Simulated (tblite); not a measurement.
## Geometry relaxation of C₅H₁₂GeS₂

System: C₅H₁₂GeS₂.
Method: GFN2-xTB geometry optimisation, gas phase (tblite 0.8.0).

It belongs to a series of runs on one base structure; here: H on Ge replaced by C2H5.

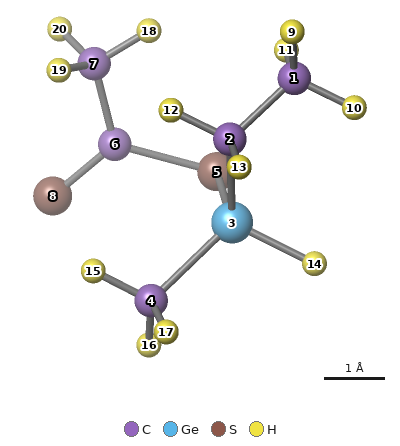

**Figure 1.** The structure as given in the input (ball-and-stick view, seen at a tilt; atoms are numbered from 1 in the order of the input). Sticks mark near contacts. Bond lengths as drawn: C–C 1.50 to 1.52 Å, C–Ge 1.94 to 1.97 Å, C–H 1.10 to 1.13 Å, C–S 1.44 to 1.80 Å, Ge–H 1.55 Å and Ge–S 2.22 Å.

Results in brief

- outcome: converged
- total energy: −687.0081 eV
- hardware: 1 CPU thread, shared host
- wall time: 3 s
- peak memory: 0.18 GiB

The input
```
{"job": {"kind": "relax", "xc": "GFN2-xTB", "basis": "xTB"}, "charge": 0, "multiplicity": 1}
C     -1.373400     2.055100    -0.023400
C     -1.144300     0.654200    -0.554300
Ge    -1.012300    -0.621200     0.936000
C     -0.774000    -2.405400     0.218700
S      0.630400    -0.067800     2.330800
C      1.931400    -0.455700     1.150500
C      2.452300     0.602400     0.215600
S      2.591100    -1.730900     1.226100
H     -1.446200     2.760800    -0.875300
H     -2.337000     2.094200     0.554700
H     -0.548100     2.373000     0.633100
H     -0.200200     0.618200    -1.126600
H     -1.983000     0.350700    -1.197400
H     -2.351200    -0.580500     1.717700
H      0.093600    -2.416400    -0.458300
H     -0.599500    -3.117000     1.077200
H     -1.682100    -2.714500    -0.325700
H      1.875900     1.534700     0.345600
H      2.345000     0.262900    -0.827100
H      3.526500     0.814200     0.436800
```

The first line tells a small driver script what to run in tblite; the rest is the geometry in Å.

Run as:
```bash
OMP_NUM_THREADS=1 python <driver script> task.json out
```

Output
```
step      E/eV     max force
  0    -685.35320   12.982
  1    -685.95400    5.576
  2    -686.31239    3.146
  3    -686.43250    2.348
  4    -686.48528    0.439
  5    -686.50029    0.303
  6    -686.53258    0.209
  7    -686.53735    0.207
  8    -686.55424    0.208
  9    -686.56144    0.228
 10    -686.56911    0.218
 11    -686.57273    0.177
 12    -686.57557    0.113
 13    -686.57788    0.137
 14    -686.58018    0.115
 15    -686.58196    0.077
 16    -686.58319    0.084
 17    -686.58410    0.087
 18    -686.58486    0.062
 19    -686.58545    0.059
 20    -686.58598    0.053
 21    -686.58655    0.059
 22    -686.58717    0.073
 23    -686.58776    0.062
 24    -686.58829    0.053
 25    -686.58878    0.060
 26    -686.58931    0.055
 27    -686.58992    0.082
 28    -686.59059    0.080
 29    -686.59117    0.052
 30    -686.59157    0.045
 31    -686.59187    0.042
 32    -686.59217    0.056
 33    -686.59253    0.068
 34    -686.59288    0.068
 35    -686.59313    0.038
 36    -686.59329    0.031
 37    -686.59342    0.031
 38    -686.59357    0.045
 39    -686.59374    0.046
 40    -686.59392    0.036
 41    -686.59415    0.036
 42    -686.59445    0.052
 43    -686.59485    0.067
 44    -686.59528    0.057
 45    -686.59566    0.047
 46    -686.59606    0.045
 47    -686.59663    0.074
 48    -686.59749    0.100
 49    -686.59849    0.101
 50    -686.59953    0.083
 51    -686.60069    0.081
 52    -686.60228    0.133
 53    -686.60526    0.233
 54    -686.61016    0.312
 55    -686.61592    0.255
 56    -686.60327    0.684
 57    -686.62412    0.179
 58    -686.62749    0.166
 59    -686.64000    0.534
 60    -686.64873    0.288
 61    -686.66039    0.221
 62    -686.67246    0.310
 63    -686.68433    0.320
 64    -686.69994    0.391
 65    -686.73056    0.386
 66    -686.74141    0.667
 67    -686.68594    1.213
 68    -686.77535    0.331
 69    -686.78327    0.272
 70    -686.79891    0.280
 71    -686.81131    0.290
 72    -686.82396    0.398
 73    -686.83678    0.248
 74    -686.84913    0.179
 75    -686.85618    0.207
 76    -686.86203    0.252
 77    -686.86922    0.231
 78    -686.88168    0.262
 79    -686.88920    0.242
 80    -686.89889    0.250
 81    -686.90694    0.268
 82    -686.91462    0.204
 83    -686.92330    0.243
 84    -686.93003    0.311
 85    -686.93943    0.219
 86    -686.94568    0.167
 87    -686.94979    0.140
 88    -686.95276    0.099
 89    -686.95538    0.121
 90    -686.95713    0.079
 91    -686.95835    0.092
 92    -686.95975    0.094
 93    -686.96143    0.116
 94    -686.96322    0.118
 95    -686.96482    0.083
 96    -686.96609    0.087
 97    -686.96731    0.092
 98    -686.96892    0.085
 99    -686.97128    0.120
100    -686.97408    0.136
101    -686.97678    0.104
102    -686.97889    0.113
103    -686.98045    0.092
104    -686.98157    0.068
105    -686.98236    0.072
106    -686.98290    0.047
107    -686.98326    0.042
108    -686.98354    0.033
109    -686.98382    0.036
110    -686.98420    0.046
111    -686.98474    0.060
112    -686.98545    0.067
113    -686.98629    0.087
114    -686.98729    0.096
115    -686.98869    0.103
116    -686.99077    0.107
117    -686.99347    0.096
118    -686.99604    0.078
119    -686.99788    0.073
120    -686.99884    0.060
121    -686.99942    0.047
122    -686.99982    0.038
123    -687.00011    0.031
124    -687.00032    0.029
125    -687.00046    0.027
126    -687.00061    0.023
127    -687.00075    0.027
128    -687.00088    0.033
129    -687.00105    0.032
130    -687.00123    0.028
131    -687.00140    0.034
132    -687.00162    0.042
133    -687.00192    0.054
134    -687.00238    0.075
135    -687.00303    0.092
136    -687.00382    0.080
137    -687.00462    0.058
138    -687.00529    0.055
139    -687.00576    0.048
140    -687.00610    0.050
141    -687.00638    0.035
142    -687.00662    0.043
143    -687.00682    0.033
144    -687.00700    0.027
145    -687.00715    0.021
146    -687.00726    0.022
147    -687.00738    0.019
148    -687.00747    0.021
149    -687.00755    0.020
150    -687.00763    0.020
151    -687.00771    0.021
152    -687.00779    0.021
153    -687.00786    0.018
154    -687.00792    0.015
155    -687.00797    0.018
156    -687.00802    0.015
157    -687.00805    0.010
158    -687.00808    0.010
```

Trajectory as extended XYZ (Å, eV, eV/Å), 5 of the 159 frames kept, from step=0 to step=158
```
20
Properties=species:S:1:pos:R:3:forces:R:3 step=0 energy=-685.35320
C    -1.3734    2.0551   -0.0234   -0.6600   0.6900  -0.1110
C    -1.1443    0.6542   -0.5543    0.2070   0.1620  -0.1930
Ge   -1.0123   -0.6212    0.9360   -0.8360   0.1240   0.3490
C    -0.7740   -2.4054    0.2187    0.1720  -1.2210   0.4090
S     0.6304   -0.0678    2.3308   -0.5510   0.6620   0.2360
C     1.9314   -0.4557    1.1505   -4.2470  10.2720  -0.8810
C     2.4523    0.6024    0.2156   -0.4550   1.1160   0.1510
S     2.5911   -1.7309    1.2261    5.7150 -11.6380   0.6490
H    -1.4462    2.7608   -0.8753    0.0080  -0.2020   0.5660
H    -2.3370    2.0942    0.5547    0.9400   0.0380  -0.4840
H    -0.5481    2.3730    0.6331   -0.3940  -0.0910  -0.2140
H    -0.2002    0.6182   -1.1266   -0.4980   0.0300  -0.0310
H    -1.9830    0.3507   -1.1974    0.3960   0.0950   0.0790
H    -2.3512   -0.5805    1.7177    0.4360   0.0650   0.0390
H     0.0936   -2.4164   -0.4583   -0.3690  -0.2740   0.2480
H    -0.5995   -3.1170    1.0772   -0.1000   0.4930  -1.0750
H    -1.6821   -2.7145   -0.3257    0.5600   0.0650   0.2540
H     1.8759    1.5347    0.3456    0.3270  -0.2060  -0.1650
H     2.3450    0.2629   -0.8271    0.1930   0.0860   0.4020
H     3.5265    0.8142    0.4368   -0.8450  -0.2670  -0.2280
20
Properties=species:S:1:pos:R:3:forces:R:3 step=40 energy=-686.59392
C    -1.4200    2.1343   -0.0684    0.0020  -0.0160  -0.0130
C    -1.2034    0.7194   -0.5862    0.0020  -0.0220  -0.0050
Ge   -1.0356   -0.6415    0.8821    0.0180  -0.0070   0.0110
C    -0.7571   -2.5003    0.2460   -0.0100   0.0050  -0.0050
S     0.6451   -0.0465    2.2639   -0.0060   0.0080  -0.0200
C     1.9743   -0.4686    1.1569   -0.0340  -0.0030  -0.0100
C     2.4663    0.6289    0.2822    0.0030  -0.0060   0.0180
S     2.6228   -1.9532    1.1390   -0.0020   0.0170  -0.0130
H    -1.4651    2.8391   -0.8970   -0.0080   0.0130   0.0120
H    -2.3525    2.1963    0.4898    0.0180   0.0000   0.0010
H    -0.6095    2.4329    0.5955   -0.0160  -0.0030  -0.0040
H    -0.3083    0.6767   -1.2093    0.0170  -0.0010   0.0120
H    -2.0401    0.4213   -1.2175   -0.0160  -0.0090   0.0060
H    -2.2205   -0.5545    1.8324    0.0050   0.0140   0.0100
H     0.0999   -2.5553   -0.4211   -0.0070   0.0000   0.0050
H    -0.5783   -3.1652    1.0869   -0.0010   0.0100  -0.0090
H    -1.6375   -2.8401   -0.2898   -0.0030  -0.0090  -0.0030
H     1.8900    1.5395    0.4289    0.0110  -0.0010  -0.0090
H     2.4094    0.3171   -0.7624    0.0170   0.0140   0.0160
H     3.5149    0.8304    0.5025    0.0070  -0.0040   0.0000
20
Properties=species:S:1:pos:R:3:forces:R:3 step=79 energy=-686.88920
C    -1.6605    1.9687   -0.2053    0.0220  -0.0450   0.0580
C    -1.4690    0.5257   -0.6612   -0.0130   0.0950  -0.0770
Ge   -1.0425   -0.7380    0.8380    0.0950  -0.0050  -0.0470
C    -1.1203   -2.6970    0.4221    0.0640   0.1390   0.0480
S     0.8258    0.1985    1.7869    0.1480  -0.0490  -0.1190
C     2.0633   -0.0230    0.5802   -0.0140  -0.1630  -0.0270
C     3.2734    0.8427    0.7129   -0.1930  -0.0170   0.1220
S     1.9824   -1.1805   -0.5737   -0.1860   0.1540   0.0200
H    -1.8448    2.6205   -1.0649    0.0460  -0.1160   0.1770
H    -2.5062    2.0415    0.4795    0.0330   0.0160  -0.0620
H    -0.7730    2.3207    0.3238   -0.0650   0.0390  -0.0940
H    -0.6643    0.4764   -1.3963    0.0130  -0.0540   0.0070
H    -2.3746    0.1752   -1.1518   -0.0400  -0.0770  -0.0310
H    -1.9775   -0.4940    2.0248    0.0110   0.0420  -0.0320
H    -0.4706   -2.9680   -0.4033   -0.0220   0.0740  -0.0380
H    -0.8342   -3.2827    1.2887    0.0270   0.0070   0.0870
H    -2.1513   -2.9338    0.1714    0.0620   0.0170  -0.0260
H     2.9964    1.8825    0.8853   -0.0270  -0.0410   0.0200
H     3.8931    0.7708   -0.1767   -0.0150  -0.0480  -0.0200
H     3.8493    0.5045    1.5742    0.0520   0.0310   0.0340
20
Properties=species:S:1:pos:R:3:forces:R:3 step=118 energy=-686.99604
C    -1.7187    1.9911   -0.2570    0.0040  -0.0100   0.0120
C    -1.5572    0.5588   -0.7427    0.0070  -0.0420   0.0340
Ge   -1.0454   -0.6676    0.7704   -0.0290   0.0020   0.0150
C    -0.9248   -2.6387    0.5072    0.0090  -0.0180  -0.0460
S     0.8124    0.1627    1.8124   -0.0130  -0.0170   0.0050
C     1.9707    0.0091    0.5393    0.0230   0.0510  -0.0290
C     3.2956    0.6370    0.8118   -0.0280  -0.0150  -0.0040
S     1.6442   -0.7448   -0.8749    0.0320   0.0200   0.0350
H    -2.0195    2.6443   -1.0744   -0.0250  -0.0260   0.0030
H    -2.4752    2.0351    0.5253    0.0010   0.0550  -0.0010
H    -0.7831    2.3713    0.1517   -0.0070  -0.0120  -0.0050
H    -0.8154    0.5012   -1.5371   -0.0070  -0.0120   0.0160
H    -2.5003    0.1888   -1.1447    0.0100  -0.0030  -0.0010
H    -2.0309   -0.4171    1.9211    0.0360   0.0070  -0.0380
H    -0.2741   -2.8747   -0.3282    0.0150  -0.0200  -0.0010
H    -0.5356   -3.1146    1.4046   -0.0160   0.0400  -0.0260
H    -1.9136   -3.0383    0.3002    0.0120   0.0430   0.0330
H     3.1604    1.7011    1.0125    0.0190  -0.0290   0.0020
H     3.9575    0.5127   -0.0441   -0.0250  -0.0260   0.0690
H     3.7478    0.1934    1.7012   -0.0170   0.0120  -0.0710
20
Properties=species:S:1:pos:R:3:forces:R:3 step=158 energy=-687.00808
C    -1.7929    2.0034   -0.3268    0.0060   0.0010   0.0000
C    -1.6732    0.5423   -0.7314    0.0000  -0.0010   0.0020
Ge   -1.0349   -0.6185    0.7757    0.0000   0.0020  -0.0030
C    -0.8362   -2.5737    0.4703    0.0020   0.0000  -0.0030
S     0.8110    0.2404    1.8105   -0.0020  -0.0020   0.0000
C     1.9852    0.0610    0.5561    0.0000  -0.0020   0.0000
C     3.3576    0.5245    0.9009   -0.0010   0.0060  -0.0050
S     1.6296   -0.5651   -0.9112   -0.0010   0.0010   0.0010
H    -2.2150    2.5898   -1.1411    0.0010   0.0000  -0.0010
H    -2.4377    2.1084    0.5450    0.0020   0.0010   0.0000
H    -0.8165    2.4165   -0.0792    0.0060   0.0010   0.0010
H    -1.0070    0.4330   -1.5852   -0.0090   0.0030   0.0010
H    -2.6493    0.1537   -1.0226    0.0010  -0.0070  -0.0030
H    -1.9964   -0.4219    1.9506   -0.0030   0.0000   0.0020
H    -0.2290   -2.7770   -0.4055    0.0010   0.0030  -0.0060
H    -0.3752   -3.0419    1.3356   -0.0020  -0.0020   0.0030
H    -1.8211   -3.0058    0.3234   -0.0010  -0.0020   0.0060
H     3.3459    1.5950    1.1082    0.0000   0.0000   0.0030
H     4.0411    0.3245    0.0791    0.0000  -0.0010   0.0050
H     3.7087    0.0220    1.8021   -0.0010   0.0010  -0.0040
```

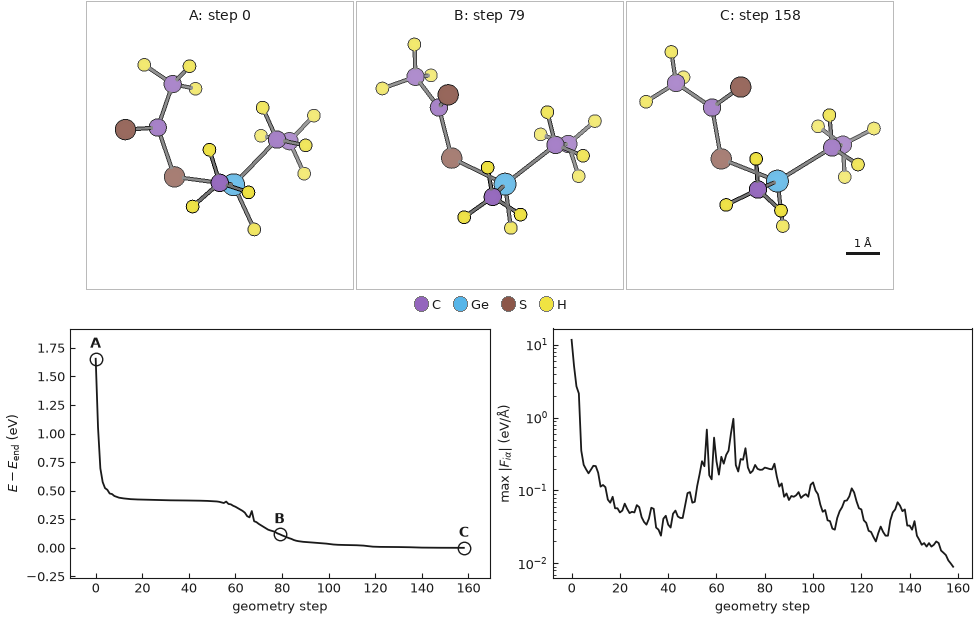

**Figure 2.** Frames of the relaxation (ball-and-stick view, seen at a tilt) above the curves, on which the letters mark them (steps are counted from 0).

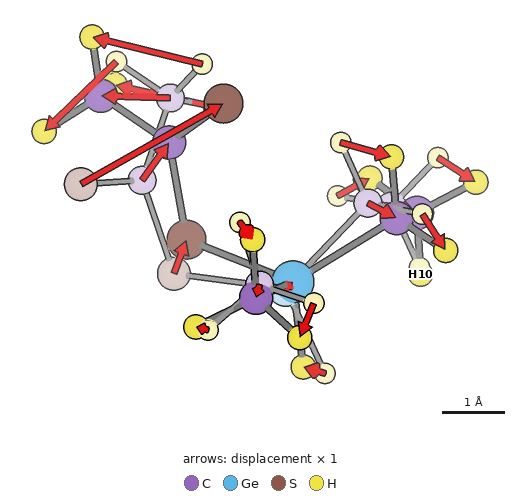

**Figure 3.** Start (faint) and end (solid) with the displacements as red arrows, at true length (ball-and-stick view, seen at a tilt). The two geometries are laid on each other by the best rigid fit. The largest move after the best rigid fit is that of S8, 2.66 Å. By element the largest moves are S 2.66 Å, H 1.93 Å, C 1.16 Å, Ge 0.19 Å. Among the contacts that change: C6–S8 1.438 → 1.634 Å, S5–C6 1.799 → 1.728 Å, Ge3–S5 2.225 → 2.284 Å, Ge3–C4 1.938 → 1.989 Å. Among the angles that change: S5–Ge3–H14 108.4° → 96.4°, C2–Ge3–C4 109.0° → 119.0°, Ge3–S5–C6 94.0° → 100.4°. The energy falls by 1.655 eV in 158 geometry steps. Largest force component: 12 eV/Å at the start, 0.009 eV/Å at the end. (Atoms are counted from 1 in the order of the input.)

Hardware: one thread of Arm Neoverse N1. The machine was shared with other jobs.
